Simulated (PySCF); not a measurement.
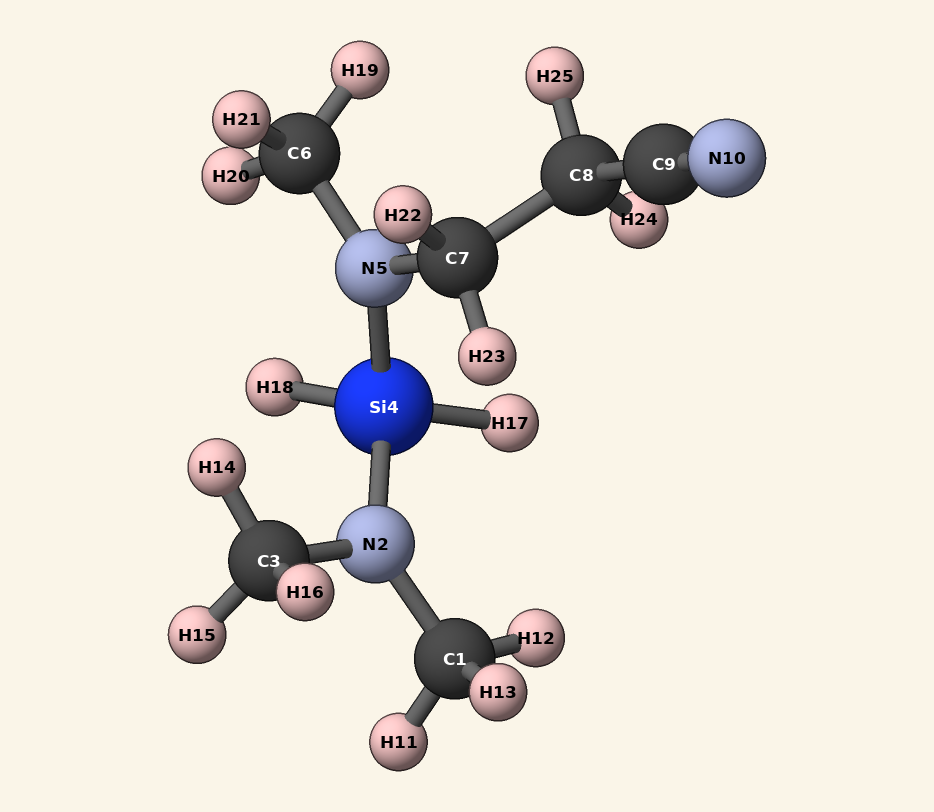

Computed geometry: PBE0-D3(BJ)/def2-SVP optimisation. No frequency run is at hand to confirm it as a minimum. Properties computed with GIAO HF/pcSseg-1 NMR shielding, non-relativistic, gas phase (PySCF 2.14.0). Principal shieldings σ11 ≤ σ22 ≤ σ33, span Ω = σ33 − σ11, skew κ = 3(σiso − σ22)/Ω.

Give the shielding tensors of the Si atoms.

```
atom    σ11    σ22    σ33   σiso     Ω     κ
 Si4  385.7  409.3  455.5  416.8  69.8  0.32
```

Shieldings and span in ppm.

The HF/pcSseg-1 NMR shielding run behind this (25 atoms in its input) needed 35 s (wall time) on one thread of Arm Neoverse V1, with a peak memory of 1.5 GiB. The host was shared, so the time is rough.
